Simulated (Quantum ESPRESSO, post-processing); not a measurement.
# ordered Ga(1-x)Al(x)N in the cubic cell: a series in the share x of Al, part 7 of 7

Aim: how the results for ordered Ga(1-x)Al(x)N in the cubic cell change with the share x of Al.

Quantum ESPRESSO 7.5; plane-wave DFT, PBE, GBRV ultrasoft pseudopotentials.

So far. Step 11 (Variable-cell relaxation, 0.75):  The last row is no step: it is a fresh SCF in the final cell with a new plane-wave basis, -1 meV from the row before. Step 14 (Relaxing cell and ions, 1):  The last row is no step: it is a fresh SCF in the final cell with a new plane-wave basis, -0 meV from the row before.

### Step 15. Self-consistent run, 1

m4.scf.in

```
&control
  prefix = 'm4.scf'
  outdir = './out'
  pseudo_dir = './pseudo'
  calculation = 'scf'
  tprnfor = .true.
/
&system
  ibrav = 0
  nat = 8
  ntyp = 2
  ecutwfc = 40
  ecutrho = 200
  occupations = 'fixed'
  nbnd = 20
/
&electrons
  conv_thr = 1e-09
  mixing_beta = 0.6
  electron_maxstep = 120
/
ATOMIC_SPECIES
  Al  26.9815  al_pbe_v1.uspp.F.UPF
  N   14.0070  n_pbe_v1.2.uspp.F.UPF
CELL_PARAMETERS angstrom
  4.40576119600000 0.00000000000000 0.00000000000000
  0.00000000000000 4.40576119600000 0.00000000000000
  0.00000000000000 0.00000000000000 4.40576119600000
ATOMIC_POSITIONS crystal
  Al  0.000000000000 0.000000000000 0.000000000000
  Al  0.500000000000 0.500000000000 0.000000000000
  Al  0.500000000000 0.000000000000 0.500000000000
  Al  0.000000000000 0.500000000000 0.500000000000
  N   0.250000062000 0.250000062000 0.250000062000
  N   0.749999938000 0.749999938000 0.250000062000
  N   0.749999938000 0.250000062000 0.749999938000
  N   0.250000062000 0.749999938000 0.749999938000
K_POINTS automatic
  6 6 6 0 0 0
```

Run with:

```console
$ OMP_NUM_THREADS=1 mpirun -n 4 pw.x -nk 4 -in m4.scf.in > m4.scf.out
```

Output:

```text
[banner, memory and clock lines left out]
Program PWSCF v.7.5 starts
[...]
Message from routine setup:
[...]
number of electrons       =        32.00
     number of Kohn-Sham states=           20
     kinetic-energy cutoff     =      40.0000  Ry
     charge density cutoff     =     200.0000  Ry
[...]
number of k points=    20
[...]
Dense  grid:    27609 G-vectors     FFT dimensions: (  40,  40,  40)
[...]
Starting wfcs are   32 randomized atomic wfcs
[...]
estimated scf accuracy    <       2.40908393 Ry
[...]
estimated scf accuracy    <       0.82732603 Ry
[...]
estimated scf accuracy    <       0.02005271 Ry
[...]
estimated scf accuracy    <       0.01933774 Ry
[...]
estimated scf accuracy    <       0.00165816 Ry
[...]
estimated scf accuracy    <       0.00027186 Ry
[...]
estimated scf accuracy    <       0.00006389 Ry
[...]
estimated scf accuracy    <       0.00001810 Ry
[...]
estimated scf accuracy    <       0.00000014 Ry
[...]
estimated scf accuracy    <       0.00000010 Ry
[...]
estimated scf accuracy    <       0.00000030 Ry
[...]
estimated scf accuracy    <       0.00000010 Ry
[...]
estimated scf accuracy    <       0.00000005 Ry
[...]
estimated scf accuracy    <       0.00000005 Ry
[...]
highest occupied, lowest unoccupied level (ev):     6.6966    9.9955
!    total energy              =    -108.19081101 Ry
     estimated scf accuracy    <          5.3E-10 Ry
[...]
one-electron contribution =      -5.07901794 Ry
     hartree contribution      =      22.82529793 Ry
     xc contribution           =     -39.48488734 Ry
     ewald contribution        =     -86.45220366 Ry
     convergence has been achieved in  15 iterations
[...]
Total force =     0.000001     Total SCF correction =     0.000000
[...]
```

It took 7.5 s on 4 MPI ranks of Arm Neoverse V1, shared host; peak memory 0.27 GiB; 30 s of CPU time.

Read from the output:

* free energy: -1472.0110 eV
* conduction bottom, on the run's zero: 9.995 eV
* gap by band count: 3.299 eV

### Step 16. Complex band structure, 1

m4.cbs.in

```
&inputcond
  outdir = './out'
  prefixl = 'm4.scf'
  band_file = 'm4.cbs'
  ikind = 0
  ewind = 4.0
  epsproj = 1e-05
  nz1 = 7
  energy0 = 5.6
  denergy = -0.2
/
3
  0.00000000 0.00000000 1.00000000
  0.50000000 0.00000000 1.00000000
  0.50000000 0.50000000 1.00000000
34
```

Run with:

```console
$ OMP_NUM_THREADS=1 mpirun -n 4 pwcond.x -in m4.cbs.in > m4.cbs.out
```

Output:

```text
[banner, memory and clock lines left out]
Program PWCOND v.7.5 starts

          URL

     ./out/m4.scf.save/

     IMPORTANT: XC functional enforced from input :
     Exchange-correlation= PBE
                           (   1   4   3   4   0   0   0)
     Any further DFT definition will be discarded
     Please, verify this is what you really want

     Reading collected, re-writing distributed wavefunctions

===== INPUT FILE containing the left lead =====

     GEOMETRY:

     lattice parameter (alat)  =       8.3257  a.u.
[...]
0.3119561   0.0000000  -1.0000000
   0.3119928  -0.0000000  -1.0000000
   0.3121148   0.0000000  -1.0000000
   0.3121148   0.0000000  -1.0000000
 Left moving states:
   k1(2pi/a)   k2(2pi/a)   E-Ef (eV)
  -0.3119557   0.0000000  -1.0000000
  -0.3119928   0.0000000  -1.0000000
  -0.3121149   0.0000000  -1.0000000
  -0.3121149   0.0000000  -1.0000000

Note: The following floating-point exceptions are signalling: IEEE_UNDERFLOW_FLAG
Note: The following floating-point exceptions are signalling: IEEE_UNDERFLOW_FLAG
Note: The following floating-point exceptions are signalling: IEEE_UNDERFLOW_FLAG
Note: The following floating-point exceptions are signalling: IEEE_UNDERFLOW_FLAG
```

Wall time 3.9 min (4 MPI ranks); peak memory 0.33 GiB.

K across = (0, 0) in the cell's reciprocal vectors; values within 0.0025 1/Å of each other count once, columns are sorted by size at each energy, a dash where no further value was kept. The Im kz of the slowest decaying states by energy, zero at the highest filled level of the SCF mesh:

```tsv
energy (eV)	decay 1 (Å⁻¹)	decay 2 (Å⁻¹)	decay 3 (Å⁻¹)
-1.000	0.306	0.347	0.721
-0.600	0.342	0.409	0.689
0.000	0.013	0.018	0.366
0.400	0.169	0.365	0.369
1.000	0.239	0.357	0.533
1.400	0.261	0.34	0.494
2.000	0.27	0.298	0.413
2.400	0.257	0.262	0.346
3.000	0.156	0.203	0.228
3.400	0.185	0.559	0.787
4.000	0.547	0.81	1.10
4.400	0.536	0.82	1.05
5.000	0.512	0.83	0.977
5.400	0.492	0.833	0.92
```

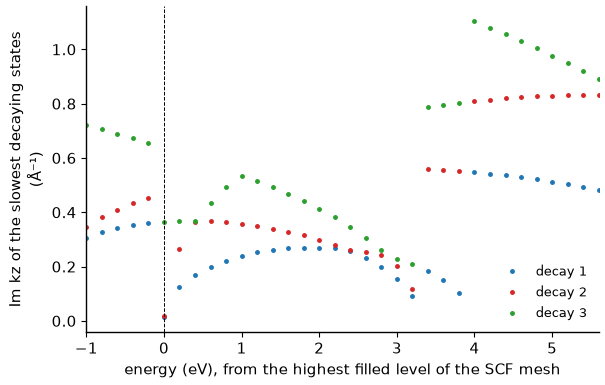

Im kz of the slowest decaying states, plotted against energy.

### Step 17. The series side by side

The series in one table:

```tsv
the share x of Al	gap on the mesh (eV)	peak of the slowest decay at Γ (1/Å)	energy of that peak over the valence top (eV)	peak of the slowest decay at (1/2, 0) (1/Å)	peak of the slowest decay at (1/2, 1/2) (1/Å)
0	1.563	0.122	0.8	0.478	0.37
0.25	2.155	0.166	1	0.477	0.372
0.5	2.643	0.195	1.2	0.535	0.379
0.75	3.287	0.24	1.6	0.539	0.376
1	3.299	0.27	1.8	-	-
```

### Step 18. Summary of results

| Property | Result |
| --- | --- |
| gap on the mesh, at 0 and at 1 | 1.56, 3.30 eV |
| peak of the slowest decay at Γ, at 0 and at 1 | 0.12, 0.27 1/Å |
| energy of that peak over the valence top, at 0 and at 1 | 0.80, 1.80 eV |
| peak of the slowest decay at (1/2, 0), at 0 and at 0.75 | 0.48, 0.54 1/Å |

**Reading.** The series holds 5 members (PBE, GBRV ultrasoft). From 0 to 1 the gap on the mesh rises from 1.56 to 3.30 eV. Against the straight line between the ends it bows by b = -1.22 eV in y = line − b x(1 − x). From 0 to 1 the peak of the slowest decay at Γ rises from 0.12 to 0.27 1/Å. Against the straight line between the ends it bows by b = -0.02 1/Å in y = line − b x(1 − x). From 0 to 1 the energy of that peak over the valence top rises from 0.80 to 1.80 eV. Against the straight line between the ends it bows by b = +0.19 eV in y = line − b x(1 − x). From 0 to 0.75 the peak of the slowest decay at (1/2, 0) goes from 0.48 to 0.54 1/Å, not quite steadily. One ordered pattern stands for each alloy; the cell folds X onto Γ; semilocal gaps and decay constants are too small; no spin-orbit coupling.

[Logs are printed without paths, hosts, clocks, repeated set-up lines and the standing remarks that a program may print on its own settings, such as how far it seeks lower states.]

[Hosts, paths, dates, database ids (printed as entryN), source tags and the programs' standing remarks are cut or masked in the printed files.]

[Maps of the electrostatic potential energy from the unnamed code leave out the sawtooth potential of an applied field or a dipole correction, so their vacuum need not be flat; planar profiles and work functions include it.]
